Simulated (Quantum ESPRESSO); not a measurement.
# Band structure of BP

A single layer of BP with a hexagonal cell, flat; a = 3.213 Å in the plane. The plot shows bands computed with PBE in Quantum ESPRESSO (a plane-wave cutoff of 925 eV). Dots are the computed points. Zero is the top of the valence band.

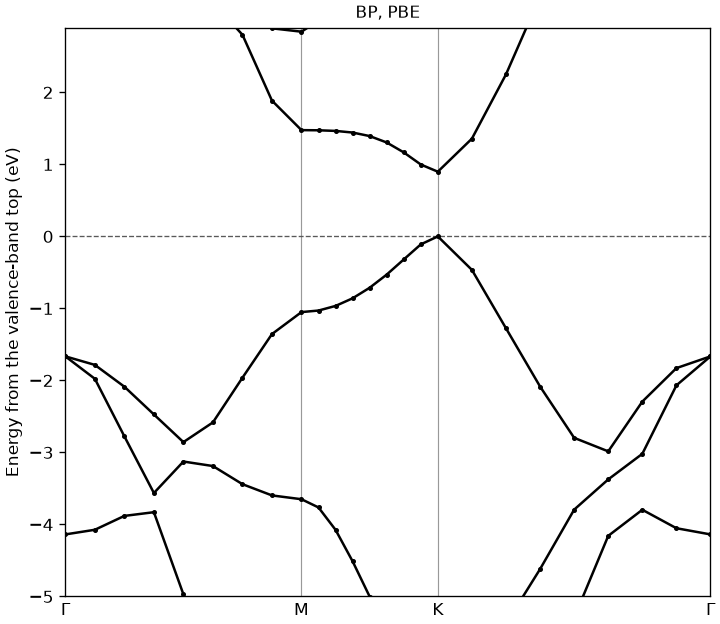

Both band edges lie at K on this path. The smallest gap on the path, 0.90 eV, is a vertical one to within 0.01 eV. PBE as a rule gives too small a gap, so the measured one is probably larger.

| point | highest filled (eV) | lowest empty (eV) | difference (eV) |
| --- | --- | --- | --- |
| Γ | −1.67 | 3.76 | 5.42 |
| M | −1.05 | 1.48 | 2.53 |
| K | 0.00 | 0.90 | 0.90 |

Some of these levels lie outside the frame of the plot.

Measured cost of this study's runs, whether or not they are used above (Quantum ESPRESSO's pw.x, PBE, BP, 2 atoms, cutoff 68 Ry), all on 4 MPI ranks of Arm Neoverse V1, shared host:

| run | k-mesh | wall time |
| --- | --- | --- |
| SCF | 12×12×1 | 6.4 s |
| bands at fixed density | – | 4.2 s |

Each time is that of one step. Some steps read the files of earlier runs, which need not all be listed here.

[This study's Quantum ESPRESSO runs used version 7.5.]
